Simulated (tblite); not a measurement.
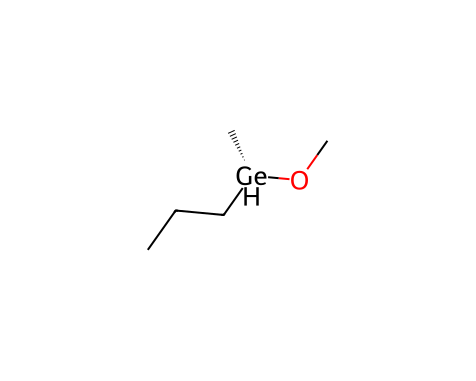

Figure made from data computed with tblite.

**Give its SMILES.**

CC[CH2][Ge@H]([CH3])[O]C

**What is the molecular formula?**

C5H14GeO.

**An optimisation with GFN2-xTB gave a structure of which point group?**

C1.

The GFN2-xTB harmonic vibrations run behind this (21 atoms in its input) took 1.4 s (wall time) on one thread of Intel Xeon Platinum 8259CL, with a peak memory of 0.18 GiB. The host was shared, so the time is rough.
